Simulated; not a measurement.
Input

```
crystal:
  periodic: [false, false, false]
  atoms:
    - {symbol: C, position_ang: [0.292564, 0.877344, -0.574979]}
    - {symbol: B, position_ang: [-1.129910, 0.438146, 0.093613]}
    - {symbol: B, position_ang: [0.306828, 0.571424, 1.027979]}
    - {symbol: C, position_ang: [-0.292529, -0.877310, 0.575052]}
    - {symbol: B, position_ang: [-0.306871, -0.571452, -1.027985]}
    - {symbol: B, position_ang: [1.129866, -0.438209, -0.093791]}
    - {symbol: H, position_ang: [0.586786, 1.759720, -1.153342]}
    - {symbol: H, position_ang: [-2.245013, 0.870653, 0.186191]}
    - {symbol: H, position_ang: [0.609758, 1.135358, 2.042501]}
    - {symbol: H, position_ang: [-0.586789, -1.759726, 1.153334]}
    - {symbol: H, position_ang: [-0.609756, -1.135422, -2.042530]}
    - {symbol: H, position_ang: [2.245056, -0.870539, -0.186052]}
basis:
  gaussian: {orbitals: def2-TZVP, initial_orbitals: start.molden}
hamiltonian: {xc: pbe0, dispersion: d4}
scf: {omitted_lower_state_checks: [starts]}
output: {forces: true, orbitals: {seedname: orbitals}}
```

Command:

```sh
dft run in.yaml --threads 4 --pin off --events-out ev --progress --plain --max-ram 8704MiB
```

Geometry: PBE-D4/def2-SVP; not at a stationary point (largest force 0.6 eV/Å).

Method: RKS PBE0-D4/def2-TZVP.

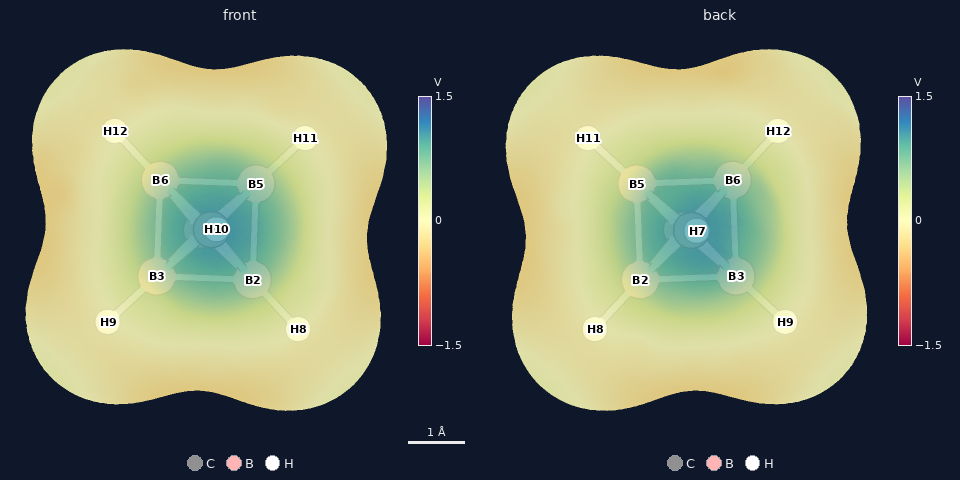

C2H6B4. The electrostatic potential painted on the density surface at 0.001 e/bohr³, seen from the front and from behind; the colour scale runs from red (negative) to blue (positive).

Which sites attract a positive test charge, and which a negative one?

A positive charge is drawn to the negative regions and a negative charge to the positive ones. The most negative region (about −0.3 V) lies over H11, the most positive (about +1.0 V) over H7 and H10.

Run time: the PBE0-D4/def2-TZVP single point behind this (12 atoms in its input) took 3 s on 4 threads of Arm Neoverse V2. The host was shared, so the time is rough. The program was a development build.
